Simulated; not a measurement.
# Simulated STM of Cu(311), part 2 of 3

What would an STM show on Cu(311) at several biases?

Plane-wave DFT, LDA, built-in PAW (the session's first sound run).

So far, work function, upper face (eV): step 2 (relaxation) 4.84.

### Step 3. Band densities for the images

This step: plane-wave DFT, LDA, built-in PAW; Tersoff-Hamann images.

In the Tersoff-Hamann model the current follows the density of the states between the Fermi level and the bias, at the tip's place. That density is a faint tail, so the mesh is dense, empty bands are added and converged tightly, and narrow windows give the spectrum.

input.yaml

```yaml
crystal:
  lattice:
    - [2.55265548, 0.0, 0.0]
    - [-1.27632774, 4.23310022, 0.0]
    - [0.0, 0.0, 25.7076476314]
  atoms:
    - { symbol: Cu, position: [0.81818182, 0.63636364, 0.3306409097] }
    - { symbol: Cu, position: [0.09090909, 0.18181818, 0.3729806823] }
    - { symbol: Cu, position: [0.363636365, 0.72727273, 0.4153204549] }
    - { symbol: Cu, position: [0.6379194196, 0.2760753045, 0.4543962592] }
    - { symbol: Cu, position: [0.9142615573, 0.8293127555, 0.4943525851] }
    - { symbol: Cu, position: [0.1913478103, 0.3837521232, 0.5349420676] }
    - { symbol: Cu, position: [0.4654783071, 0.9325069593, 0.5733784198] }
    - { symbol: Cu, position: [0.7494851419, 0.5002058829, 0.6164390737] }
    - { symbol: Cu, position: [0.0248109349, 0.0519306004, 0.6489813615] }
kpoints:
  mp_grid: { grid: [24, 14, 1] }
hamiltonian:
  xc: lda
scf:
  occupations: { method: fermi_dirac, width: 0.05 }
  convergence: { dr2_threshold: 1.0e-09 }
  n_extra_bands: 20
efield:
  axis: 3
  dipole_correction: true
  ramp_position: 0.97
  ramp_width: 0.06
output:
  band_densities:
    - { e_range: [-0.2, 0] }
    - { e_range: [-0.7, 0] }
    - { e_range: [-1.5, 0] }
    - { e_range: [0, 0.2] }
    - { e_range: [0, 0.7] }
    - { e_range: [0, 1.5] }
    - { e_range: [-2.0, -1.8] }
    - { e_range: [-1.8, -1.6] }
    - { e_range: [-1.6, -1.4] }
    - { e_range: [-1.4, -1.2] }
    - { e_range: [-1.2, -1.0] }
    - { e_range: [-1.0, -0.8] }
    - { e_range: [-0.8, -0.6] }
    - { e_range: [-0.6, -0.4] }
    - { e_range: [-0.4, -0.2] }
    - { e_range: [0.2, 0.4] }
    - { e_range: [0.4, 0.6] }
    - { e_range: [0.6, 0.8] }
    - { e_range: [0.8, 1.0] }
    - { e_range: [1.0, 1.2] }
    - { e_range: [1.2, 1.4] }
    - { e_range: [1.4, 1.6] }
    - { e_range: [1.6, 1.8] }
    - { e_range: [1.8, 2.0] }
  band_residual_tolerance: 0.0001
  dos: { projected: true, e_range: [-5, 4] }
  write_potential: true
  write_density: true
  volumetric_format: npy
```

Launch:

```
$ dft run input.yaml --threads 4 --pin off --max-ram 6144MiB --backend cpu --events-out ev --progress --plain --runs-dir out
```

Numbers of over 12 decimals in the logs are rounded to 6 here.

What it wrote:

```text
[...]
Crystal: 9 atoms, lattice volume = 277.788 Å³
Basis set: ecut = 420 eV, 5475 PW (Γ)
Bands: 106, of which v1, the nominal top of the filled ones, is band 86 counted from 1 (85 counted from 0)
Symmetry: 1 space group operations
[...]
k-points: 170 of 336 (time reversal used)
[...]
SCF iter   1: F=—  HF=-58998.496820 eV  |F-HF|=—  |Δ(HF+E_count)|=         —  Δρ=1.39e-2  dr2=3.86e-1  ethr=1.77e-3  p=-0.005 e·Å  D=-3.27e-3 V/Å  ΔV_dip=0.08 eV  dr2_dipole=2.95e-2  V_vac-E_F(+/−)=4.67/4.59 eV  ⟨swp⟩=7.6  Hψ=77425  notcnv=0  defer=1176
[...]
SCF iter  13: F=-58998.437978 eV  HF=-58998.437978 eV  |F-HF|=6.62e-10  |Δ(HF+E_count)|=   1.57e-8  Δρ=3.93e-7  dr2=6.11e-10  ethr=1.00e-12  p=-0.004 e·Å  D=-2.72e-3 V/Å  ΔV_dip=0.07 eV  dr2_dipole=6.19e-11  V_vac-E_F(+/−)=4.85/4.78 eV  ⟨swp⟩=18.2  Hψ=99834  notcnv=0
SCF 1 converged in 13 iterations: F = -58998.437978 eV  dr2 = 6.11e-10
[...]
SCF converged after 13 iterations
Free energy (F): -58998.437978 eV
[...]
Internal energy: -58998.411388 eV  (E = F + TS)
E sigma→0 (E₀):  -58998.424683 eV
Entropy (-TS):   -0.026589 eV (-2.954 meV/atom)
Fermi energy:    3.314750 eV
Dipole field:    D = -0.002715 V/Å  (p = -0.004168 e·Å, saw-weighted, corrected)
Work function:   Φ+ = 4.8478 eV   Φ− = 4.7780 eV
[...]
--- Band table (eV; the first three rows and the last of 170) ---
  k-point 0: bands = [... 82 lower, 1.7993, 1.8378, 1.8599, 2.9279, 3.0056, 4.4313, 4.9289, 5.7321, ... 16 higher]
  k-point 1: bands = [... 82 lower, 1.7978, 1.8404, 1.8610, 2.7251, 2.9954, 4.1294, 4.9285, 5.5697, ... 16 higher]
  k-point 2: bands = [... 82 lower, 1.8059, 1.8445, 1.8642, 2.2856, 3.0148, 3.5357, 4.8725, 4.9971, ... 16 higher]
  k-point 169: bands = [... 82 lower, 3.0923, 3.2676, 3.6655, 4.4218, 4.9647, 5.6588, 6.1356, 6.8090, ... 16 higher]
--- Band densities, each state counted as filled ---
  window                                       electrons  max residual (eV)  cut levels
  e_range: [-0.2, 0]                            0.654762             4.2e-6           0
  e_range: [-0.7, 0]                            2.113095             4.2e-6           0
  e_range: [-1.5, 0]                            7.041667             4.2e-6           0
  e_range: [0, 0.2]                             0.595238             3.0e-5           0
  e_range: [0, 0.7]                             1.922619             4.3e-5           0
  e_range: [0, 1.5]                             4.035714             4.8e-5           0
  e_range: [-2, -1.8]                           7.357143             2.7e-6           0
  e_range: [-1.8, -1.6]                         8.500000             2.8e-6           0
  e_range: [-1.6, -1.4]                         5.625000             2.8e-6           0
  e_range: [-1.4, -1.2]                         1.035714             2.8e-6           0
  e_range: [-1.2, -1]                           0.738095             2.8e-6           0
  e_range: [-1, -0.8]                           0.696429             2.8e-6           0
  e_range: [-0.8, -0.6]                         0.535714             2.7e-6           0
  e_range: [-0.6, -0.4]                         0.654762             2.8e-6           0
  e_range: [-0.4, -0.2]                         0.505952             2.6e-6           0
  e_range: [0.2, 0.4]                           0.547619             3.3e-5           0
  e_range: [0.4, 0.6]                           0.476190             4.3e-5           0
  e_range: [0.6, 0.8]                           0.577381             4.8e-5           0
  e_range: [0.8, 1]                             0.440476             4.8e-5           0
  e_range: [1, 1.2]                             0.660714             4.8e-5           0
  e_range: [1.2, 1.4]                           0.583333             4.5e-5           0
  e_range: [1.4, 1.6]                           0.369048             2.6e-5           0
  e_range: [1.6, 1.8]                           0.666667             4.9e-5           0
  e_range: [1.8, 2]                             0.500000             4.7e-5           0
```

Elapsed: 8 min, on 4 threads of Arm Neoverse N1, shared host; peak memory 4.5 GiB.

This step gave:

```
energy at zero smearing        : -58998.4247 eV
work function, upper face      : 4.848 eV
work function, lower face      : 4.778 eV
dipole along the normal        : -0.004168 e·Å
decay constant at -0.2 V       : 1.157 Å⁻¹
decay constant at -0.7 V       : 1.174 Å⁻¹
decay constant at -1.5 V       : 1.215 Å⁻¹
decay constant at +0.2 V       : 1.154 Å⁻¹
decay constant at +0.7 V       : 1.158 Å⁻¹
decay constant at +1.5 V       : 1.146 Å⁻¹
step between the vacuum levels : 0.06981 eV
```

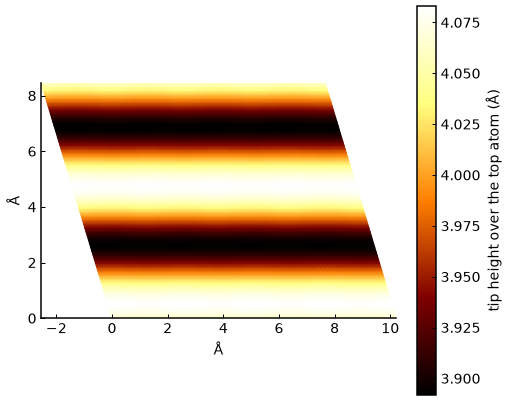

Tip height over the top atom over a1 and a2. Constant current at the density 1.903e-05 e/Å^3, sample bias +0.7 V. The cell is repeated, with its origin at the lower left corner.

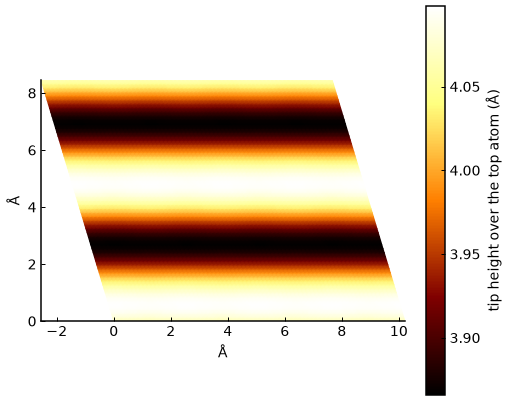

Tip height over the top atom over a1 and a2. Constant current at the density 4.186e-05 e/Å^3, sample bias +1.5 V. The cell is repeated, with its origin at the lower left corner.

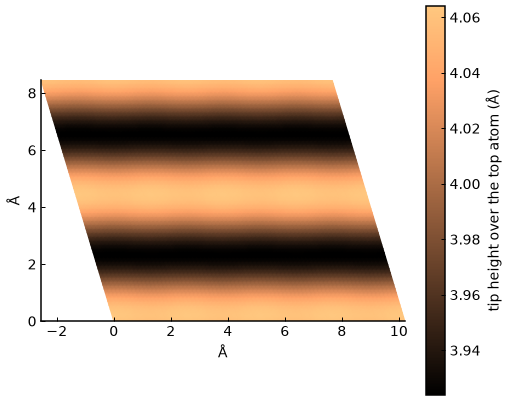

Tip height over the top atom over a1 and a2. Constant current at the density 6.907e-06 e/Å^3, sample bias -0.2 V. The cell is repeated, with its origin at the lower left corner.

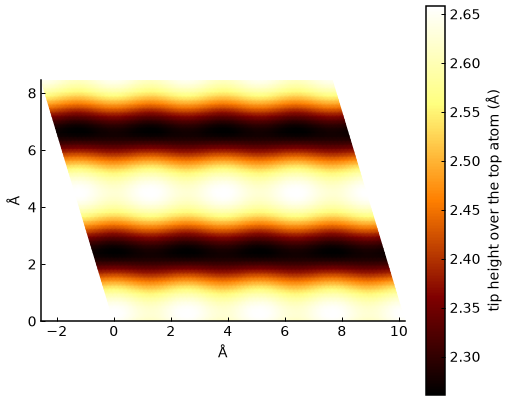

Tip height over the top atom over a1 and a2. Constant current at the density 7.262e-04 e/Å^3, sample bias -1.5 V. The cell is repeated, with its origin at the lower left corner.

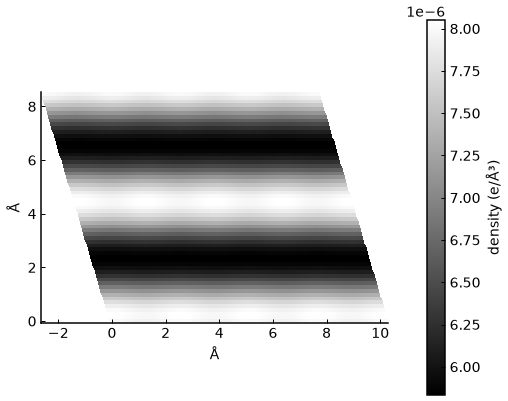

Density over a1 and a2. Constant height 4 Å over the top atom, sample bias -0.2 V. The cell is repeated, with its origin at the lower left corner.

The local density of states 4 A over the top atom by energy, zero at the Fermi level; values in e/(Å³ eV):

| energy (eV) | mean over the cell | over Cu (atom 9) |
| --- | --- | --- |
| -1.90 | 6.4e-6 | 8.9e-6 |
| -1.70 | 1.1e-5 | 1.5e-5 |
| -1.50 | 1.1e-5 | 1.4e-5 |
| -1.30 | 7.2e-6 | 8.9e-6 |
| -1.10 | 6.7e-6 | 8.3e-6 |
| -0.90 | 7.6e-6 | 9.2e-6 |
| -0.70 | 5.8e-6 | 7.1e-6 |
| -0.50 | 5.6e-6 | 6.7e-6 |
| -0.30 | 2.9e-5 | 3.3e-5 |
| -0.10 | 3.5e-5 | 4.0e-5 |
| 0.10 | 2.7e-5 | 3.1e-5 |
| 0.30 | 2.2e-5 | 2.4e-5 |
| 0.50 | 3.5e-5 | 4.1e-5 |
| 0.70 | 2.6e-5 | 3.3e-5 |
| 0.90 | 3.3e-5 | 3.9e-5 |
| 1.10 | 2.5e-5 | 2.9e-5 |
| 1.30 | 3.8e-5 | 4.5e-5 |
| 1.50 | 3.8e-5 | 4.3e-5 |
| 1.70 | 1.9e-4 | 2.3e-4 |
| 1.90 | 1.4e-4 | 1.8e-4 |

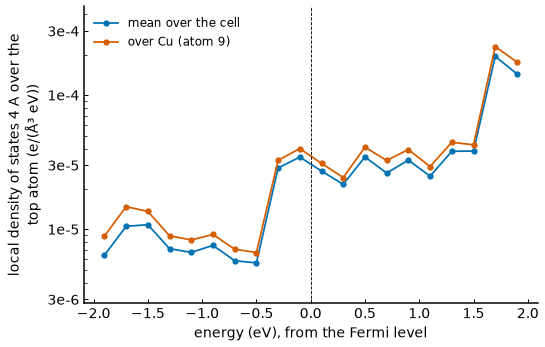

Local density of states 4 A over the top atom against energy.

States from 0 to 1.5 eV. Planar mean of the window's density against height over the top atom:

| height over the top atom (Å) | planar mean of the window's density (e/Å³) |
| --- | --- |
| 1.50 | 0.00884 |
| 1.75 | 0.00559 |
| 2.00 | 0.00342 |
| 2.25 | 0.00205 |
| 2.50 | 0.00121 |
| 2.75 | 7.0e-4 |
| 3.00 | 4.0e-4 |
| 3.25 | 2.3e-4 |
| 3.50 | 1.3e-4 |
| 3.75 | 7.4e-5 |
| 4.00 | 4.2e-5 |
| 4.25 | 2.4e-5 |
| 4.50 | 1.3e-5 |
| 4.75 | 7.4e-6 |
| 5.00 | 4.1e-6 |
| 5.25 | 2.3e-6 |
| 5.50 | 1.3e-6 |
| 5.75 | 7.3e-7 |
| 6.00 | 4.1e-7 |
| 6.25 | 2.3e-7 |
| 6.50 | 1.3e-7 |
| 6.75 | 7.3e-8 |
| 7.00 | 4.2e-8 |
| 7.25 | 2.4e-8 |

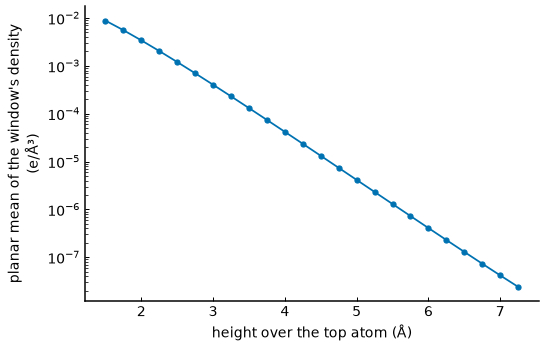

Planar mean of the window's density, plotted against height over the top atom.

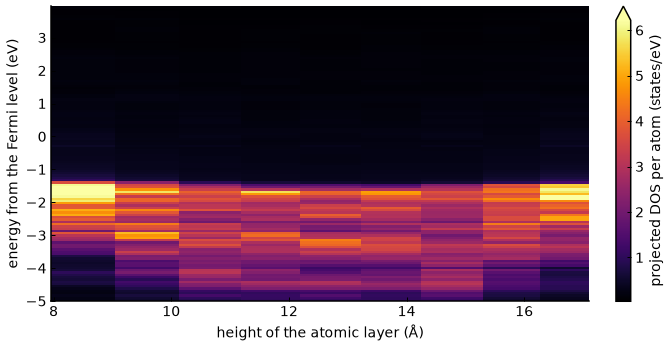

Projected DOS per atom over height of the atomic layer and energy from the Fermi level. Layers: Cu Cu Cu Cu Cu Cu Cu Cu Cu from below.

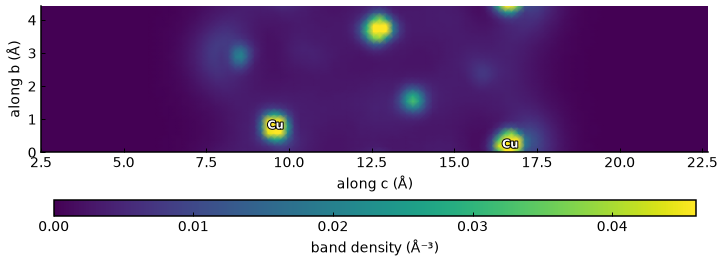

Band density in the cb plane at fractional x = 0.025, with atoms of Cu within 0.2 Å of it. The far vacuum is left out of the map.

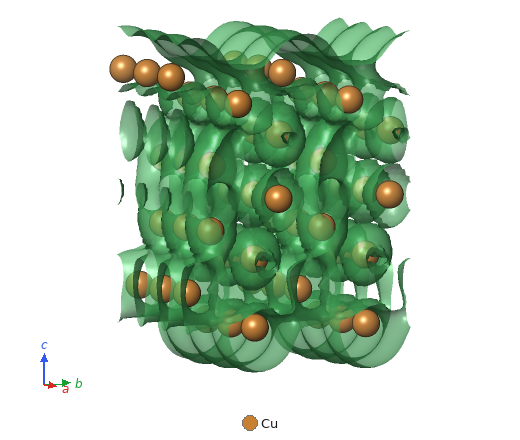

Surface of band density = 0.0034 Å⁻³, which holds about 70 % of the integral of its size. 3×2×1 cells are drawn.

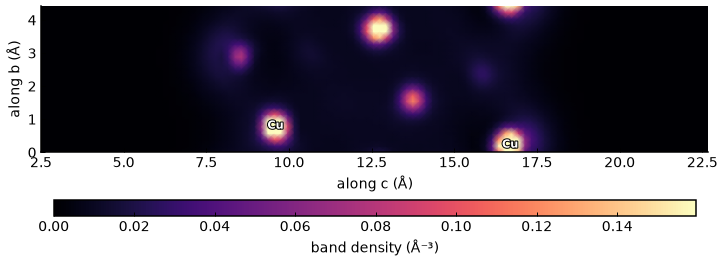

Band density in the cb plane at fractional x = 0.025, with atoms of Cu within 0.2 Å of it. The far vacuum is left out of the map.

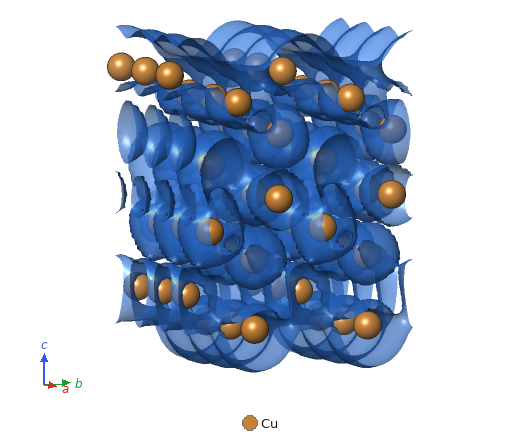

Surface of band density = 0.01 Å⁻³, which holds about 70 % of the integral of its size. 3×2×1 cells are drawn.

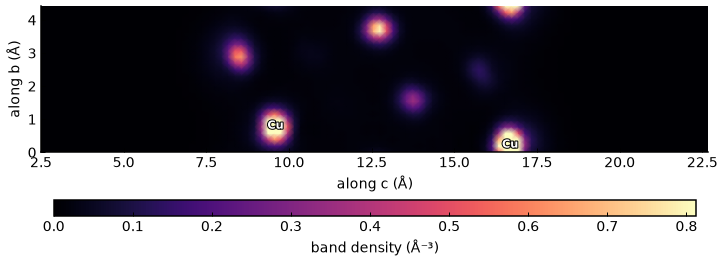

Band density in the cb plane at fractional x = 0.025, with atoms of Cu within 0.2 Å of it. The far vacuum is left out of the map.

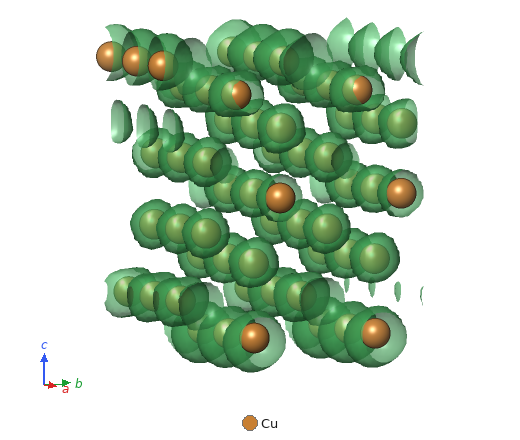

Surface of band density = 0.055 Å⁻³, which holds about 70 % of the integral of its size. 3×2×1 cells are drawn.

By hand: a state at energy E under a flat barrier decays with κ = 0.512 √(barrier in eV) Å⁻¹. For the window at +0.2 V the mean barrier is 4.85 − (+0.10) = 4.75 eV, so κ = 1.12 Å⁻¹ for states at the zone centre; the fit gives 1.15 Å⁻¹. It is larger, as for states with momentum along the surface, which decay faster.

Over the biases and setpoints the corrugation runs from 0.14 to 0.44 Å.

### Step 4. Varying the input

A run with a changed input: it repeats the earlier run that gave the images with kpoints.mp_grid.grid from [24, 14, 1] to [6, 4, 1]; its output block differs too.

input.yaml, the sections that differ from step 3:

```yaml
kpoints:
  mp_grid: { grid: [6, 4, 1] }
output:
  band_densities: [{ e_range: [-0.7, 0] }, { e_range: [0, 0.7] }]
  write_potential: true
  write_density: true
  volumetric_format: npy
# crystal, hamiltonian, scf, efield: as in step 3
```

What it wrote:

```text
[...]
Crystal: 9 atoms, lattice volume = 277.788 Å³
Basis set: ecut = 420 eV, 5475 PW (Γ)
Bands: 106, of which v1, the nominal top of the filled ones, is band 86 counted from 1 (85 counted from 0)
Symmetry: 1 space group operations
[...]
k-points: 14 of 24 (time reversal used)
[...]
SCF iter   1: F=—  HF=-58998.466812 eV  |F-HF|=—  |Δ(HF+E_count)|=         —  Δρ=1.46e-2  dr2=3.73e-1  ethr=1.77e-3  p=-0.005 e·Å  D=-3.27e-3 V/Å  ΔV_dip=0.08 eV  dr2_dipole=2.93e-2  V_vac-E_F(+/−)=4.70/4.61 eV  ⟨swp⟩=7.9  Hψ=6462  notcnv=0  defer=92
[...]
SCF iter  15: F=-58998.403178 eV  HF=-58998.403178 eV  |F-HF|=1.38e-10  |Δ(HF+E_count)|=   4.51e-9  Δρ=2.77e-7  dr2=1.46e-10  ethr=1.00e-12  p=-0.004 e·Å  D=-2.69e-3 V/Å  ΔV_dip=0.07 eV  dr2_dipole=7.22e-12  V_vac-E_F(+/−)=4.89/4.82 eV  ⟨swp⟩=13.4  Hψ=5938  notcnv=0
SCF 1 converged in 15 iterations: F = -58998.403178 eV  dr2 = 1.46e-10
[...]
SCF converged after 15 iterations
Free energy (F): -58998.403178 eV
[...]
Internal energy: -58998.372309 eV  (E = F + TS)
E sigma→0 (E₀):  -58998.387744 eV
Entropy (-TS):   -0.030869 eV (-3.430 meV/atom)
Fermi energy:    3.276453 eV
Dipole field:    D = -0.002695 V/Å  (p = -0.004138 e·Å, saw-weighted, corrected)
Work function:   Φ+ = 4.8867 eV   Φ− = 4.8174 eV
[...]
--- Band table (eV; the first three rows and the last of 14) ---
  k-point 0: bands = [... 82 lower, 1.7784, 1.8041, 1.8370, 2.9270, 3.0014, 4.4310, 4.9211, 5.7277, ... 16 higher]
  k-point 1: bands = [... 82 lower, 1.8049, 1.8080, 1.8216, 1.8463, 2.5962, 3.2053, 3.7832, 4.8042, ... 16 higher]
  k-point 2: bands = [... 82 lower, 1.8047, 1.8171, 1.8398, 1.8752, 1.8839, 2.4962, 2.9646, 3.9686, ... 16 higher]
  k-point 13: bands = [... 82 lower, 3.1049, 3.2630, 3.6475, 4.4044, 4.9782, 5.6429, 6.1392, 6.8033, ... 16 higher]
--- Band densities, each state counted as filled ---
  window                                       electrons  max residual (eV)  cut levels
  e_range: [-0.7, 0]                            2.583333             2.7e-6           0
  e_range: [0, 0.7]                             1.916667             1.8e-4           0
```

Wall time 35 s (4 threads); peak memory 1 GiB; 2.2 min of CPU time.

| quantity | this run | earlier run | difference |
| --- | --- | --- | --- |
| work function, upper face (eV) | 4.887 | 4.848 | 0.039 |
| work function, lower face (eV) | 4.817 | 4.778 | 0.039 |
| dipole along the normal (e·Å) | -0.004138 | -0.004168 | 3.1e-5 |
| decay constant at -0.7 V (Å⁻¹) | 1.168 | 1.174 | -0.0053 |
| corrugation at -0.7 V, setpoint from 2.5 Å (Å) | 0.4277 | 0.3778 | 0.050 |
| decay constant at +0.7 V (Å⁻¹) | 1.159 | 1.158 | 2.2e-4 |
| corrugation at +0.7 V, setpoint from 2.5 Å (Å) | 0.3975 | 0.4011 | -0.0036 |

What moves beyond 0.01 in its unit (for the dipole 0.5 % and 5e-5 e·Å, for corrugations under 0.1 Å a tenth of their size): corrugation at -0.7 V, setpoint from 2.5 Å (+0.0498 Å), work function, lower face (+0.0394 eV) and work function, upper face (+0.0389 eV).

The change shows in the results, which are not taken further.

[end of part 2 of 3]

[Logs are printed without paths, hosts, clocks, repeated set-up lines and the standing remarks that a program may print on its own settings, such as how far it seeks lower states.]

[Hosts, paths, dates, database ids (printed as entryN), source tags and the programs' standing remarks are cut or masked in the printed files.]
